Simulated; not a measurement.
# Calculations on Hf32O62Bi

## 1. Relaxation

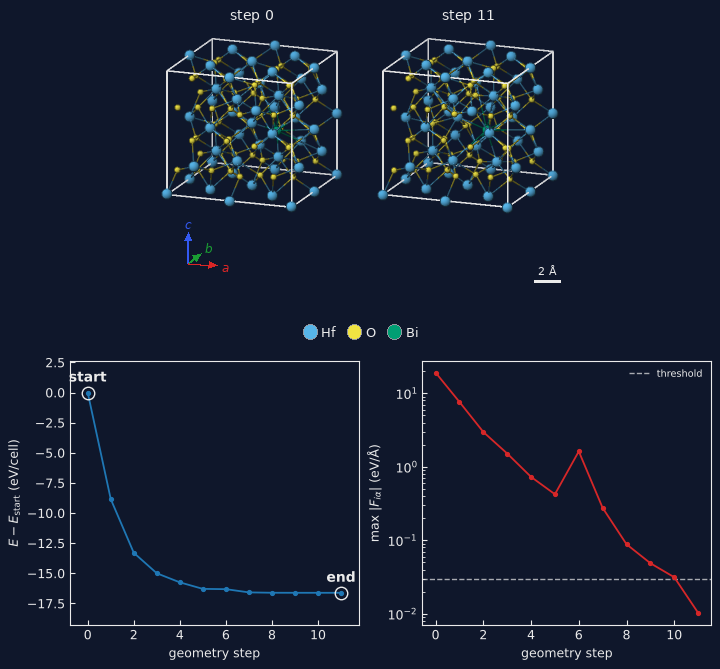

First and last geometry of a relaxation of a defect cell of composition Hf32O62Bi (cell charge +1), with the history of the run. A ball-and-stick model of the cell of the calculation (origin shifted), seen slightly off an axis.

The calculation used DFT, PBEsol, PAW, plane waves. Set-up: plane-wave cutoff 420 eV; k-point mesh 1 × 1 × 1; mesh shifted by (0.25, 0.25, 0.25); no spin polarisation; atoms relaxed in a fixed cell; force threshold 0.03 eV/Å; at most 80 steps.

### What do the curves and the structures tell?

It converged. After 11 geometry steps the energy has fallen by 16.613 eV per cell of the calculation. The largest force component goes from 19 to 0.01 eV/Å. The atom that moves furthest is a Hf atom (1.11 Å along [−3 1 1]). By element the largest moves are Hf 1.11 Å, Bi 0.83 Å, O 0.47 Å. The cell doesn't change. Near-neighbour distances that change, for instance: Hf–Hf 3.376 → 4.749 Å, Hf–O 3.220 → 2.104 Å, Hf–O 2.238 → 3.346 Å, Hf–O 3.643 → 2.592 Å. New bonds form, among them: Hf–O (3.22 → 2.10 Å), Hf–O (3.64 → 2.59 Å). Bonds break, among them: Hf–O (2.24 → 3.35 Å). Bond angles that change, for instance: O–Hf–O 108.7° → 165.2°, O–Hf–Bi 162.2° → 112.8°, O–Hf–Bi 126.7° → 90.8°. The run took 16 s on 1 × NVIDIA GB200 with 8 threads of Arm Neoverse-V2, peak memory 2.1 GiB.

Limits of the set-up: the cell is charged, on a uniform background, and energies carry no finite-size correction.

## 2. Relaxation

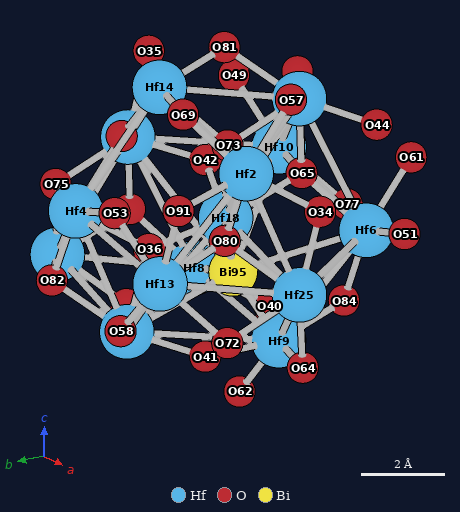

This is the input geometry for a relaxation of a defect cell of composition Hf32O62Bi (cell charge +2). A ball-and-stick model of the atoms within 5.0 Å of the atom that moves most (axes of the cell of the calculation (origin shifted)), seen from a free direction.

The calculation used DFT, PBEsol, PAW, plane waves.

(plane-wave cutoff 420 eV; k-point mesh 1 × 1 × 1; mesh shifted by (0.25, 0.25, 0.25); collinear spin; atoms relaxed in a fixed cell; force threshold 0.03 eV/Å; at most 80 steps)

```
CELL_PARAMETERS angstrom
10.45658 0.00000 0.00000
0.00000 10.03455 0.00000
0.00000 0.00000 10.08314
ATOMIC_POSITIONS crystal
Hf 0.01819 0.13489 0.12253
Hf 0.01651 0.13493 0.61984
Hf 0.01500 0.63525 0.12367
Hf 0.01755 0.63253 0.61920
Hf 0.51691 0.13407 0.12356
Hf 0.51691 0.13426 0.62248
Hf 0.51554 0.63650 0.12041
Hf 0.51943 0.63830 0.62250
Hf 0.48127 0.36472 0.37465
Hf 0.48493 0.36590 0.86973
Hf 0.48161 0.86419 0.37311
Hf 0.48219 0.86842 0.87523
Hf 0.98450 0.36353 0.37285
Hf 0.98348 0.36456 0.87315
Hf 0.98362 0.86870 0.37327
Hf 0.98487 0.86425 0.87214
Hf 0.26977 0.36542 0.12312
Hf 0.26703 0.36961 0.62505
Hf 0.27085 0.86724 0.12157
Hf 0.27059 0.86214 0.62602
Hf 0.76888 0.36621 0.12190
Hf 0.76889 0.36651 0.62476
Hf 0.76762 0.86598 0.13029
Hf 0.76950 0.86430 0.62391
Hf 0.23537 0.13250 0.37494
Hf 0.23387 0.13164 0.87405
Hf 0.23339 0.63401 0.37515
Hf 0.23636 0.63304 0.87178
Hf 0.73268 0.13086 0.37340
Hf 0.73261 0.13251 0.87606
Hf 0.73113 0.63671 0.37473
Hf 0.73352 0.63198 0.87342
O 0.18184 0.03342 0.05562
O 0.18517 0.03730 0.55397
O 0.18389 0.53566 0.05740
O 0.18505 0.53610 0.55301
O 0.68555 0.03885 0.05634
O 0.68368 0.03533 0.55563
O 0.68269 0.53449 0.05735
O 0.68516 0.53415 0.55441
O 0.31732 0.46426 0.30480
O 0.31639 0.46333 0.80468
O 0.31643 0.96811 0.30050
O 0.31748 0.96484 0.80084
O 0.81769 0.46517 0.30563
O 0.81956 0.46426 0.80388
O 0.81636 0.96276 0.30406
O 0.81884 0.96387 0.80759
O 0.43234 0.46105 0.05389
O 0.43807 0.96042 0.05442
O 0.43360 0.96469 0.55656
O 0.93246 0.46412 0.05388
O 0.93661 0.46251 0.55760
O 0.93306 0.96622 0.05460
O 0.93598 0.96098 0.55375
O 0.06282 0.03809 0.30489
O 0.06745 0.04015 0.80513
O 0.06633 0.53582 0.30910
O 0.06801 0.53371 0.80595
O 0.56318 0.03296 0.30464
O 0.56404 0.03635 0.80371
O 0.56676 0.53842 0.30314
O 0.56529 0.53807 0.80516
O 0.38580 0.22775 0.25188
O 0.38515 0.23048 0.74789
O 0.38440 0.73151 0.24745
O 0.38346 0.72970 0.74994
O 0.88237 0.22757 0.24912
O 0.88508 0.22714 0.74895
O 0.88213 0.73079 0.24899
O 0.88238 0.72792 0.74952
O 0.13231 0.27079 0.24810
O 0.13259 0.27037 0.75146
O 0.12761 0.76679 0.24746
O 0.13360 0.77187 0.74809
O 0.63336 0.27114 0.24944
O 0.63108 0.27054 0.74865
O 0.63321 0.76830 0.25070
O 0.63220 0.76628 0.74890
O 0.11910 0.26922 0.50427
O 0.11814 0.26952 0.99718
O 0.11761 0.77179 0.49796
O 0.11590 0.76763 0.00180
O 0.61793 0.27001 0.49912
O 0.61862 0.26931 0.99620
O 0.61575 0.76851 0.49825
O 0.62122 0.77238 0.99838
O 0.36708 0.23029 0.00136
O 0.36678 0.72829 0.50267
O 0.37001 0.72860 0.00363
O 0.86833 0.22920 0.49869
O 0.86689 0.23010 0.00248
O 0.87013 0.72854 0.50186
O 0.86739 0.73152 0.99973
Bi 0.43346 0.46398 0.55462
```

Predict the outcome.

Over 17 geometry steps the energy falls by 17.519 eV per cell of the calculation. Largest force component: 21 eV/Å at the start, 0.019 eV/Å at the end. Hf18 moves most: 1.19 Å along [−3 1 1]. Largest moves by element: Hf 1.19 Å, Bi 0.83 Å, O 0.33 Å. The cell doesn't change. Near-neighbour distances that change, for instance: Hf9–Hf18 3.376 → 4.867 Å, Hf18–O53 3.643 → 2.462 Å, Hf18–O59 3.220 → 2.082 Å, Hf18–O65 2.238 → 3.273 Å. New bonds form, among them: Hf18–O53 (3.64 → 2.46 Å), Hf18–O59 (3.22 → 2.08 Å). Bonds break, among them: Hf18–O65 (2.24 → 3.27 Å). Among the angles between lasting bonds that change: Hf4–O36–Hf18 128.3° → 94.3°, Hf14–O73–Hf18 126.7° → 95.3°, Hf18–O80–Hf25 102.6° → 132.1°.

History of the run:

```csv
step,"E − E(0), meV/atom","largest force component, eV/Å"
0,0.00,20.5147
1,-105.28,8.8332
2,-151.78,3.0500
3,-170.94,1.2498
4,-178.44,0.6402
5,-183.23,0.5323
6,-183.77,0.3234
7,-184.17,0.1165
8,-184.25,0.0365
9,-184.27,0.1521
10,-184.29,0.0672
11,-184.30,0.0526
12,-184.32,0.0649
13,-184.35,0.0813
14,-184.36,0.0809
15,-184.38,0.0542
16,-184.40,0.0403
17,-184.41,0.0186
```

After the run, drawn alike:

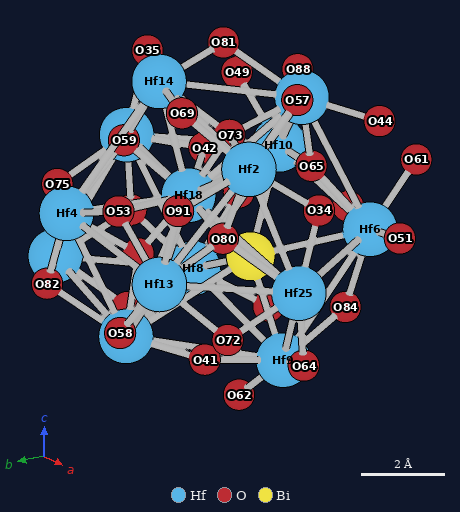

Limits of the set-up: the cell is charged, on a uniform background, and energies carry no finite-size correction.

## 3. Defect

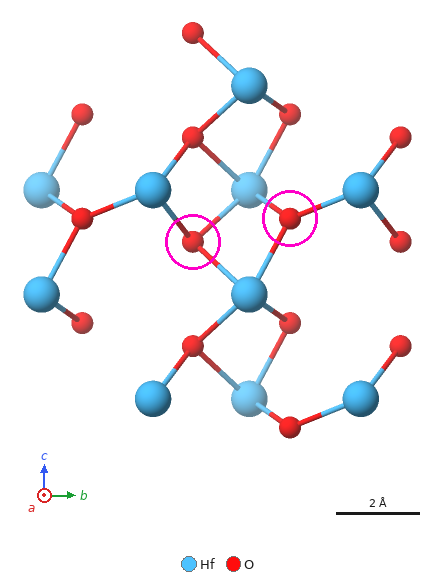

Perfect HfO₂. Style: ball-and-stick. Shown: the atoms within 5.4 Å of one point, in a slice 3.4 Å thick across the line of sight, along the a axis.

Method: DFT, PBEsol, PAW, plane waves. (plane-wave cutoff 420 eV; k-point mesh 1 × 1 × 1; mesh shifted by (0.25, 0.25, 0.25); no spin polarisation) Fermi-Dirac smearing of 0.01 eV. A uniform background neutralises the charged cell. The axes drawn are those of the host's conventional cell.

An oxygen atom is replaced by bismuth and an oxygen atom is taken out (a vacancy), the two sites 2.5 Å apart at the ringed places, in charge state +1. The supercell has 96 sites, and the atoms are relaxed at the host's cell.

### Predict the relaxed surroundings of the defect.

In the host the O atom has 3 Hf at 2.04 to 2.14 Å; the Bi atom ends with 5 Hf at 2.65 to 3.00 Å, 5 O at 2.73 to 3.14 Å. Around the empty O site the host had 4 Hf at 2.13 to 2.22 Å, 3 O at 2.51 to 2.53 Å; after relaxation the nearest atoms are 1 Bi at 1.83 Å, 1 Hf at 2.11 Å. Of the host's atoms, a hafnium atom moves furthest from its site, by 1.14 Å. The Bi atom itself moves 0.84 Å from where it was put.

The relaxed defect, seen from the same direction:

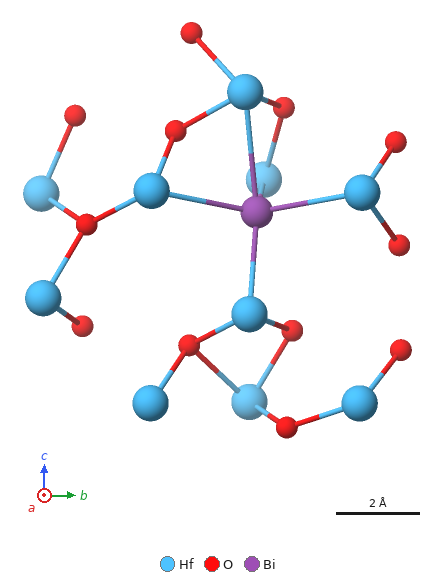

Limits of the set-up: the cell is charged, on a uniform background, and energies carry no finite-size correction.
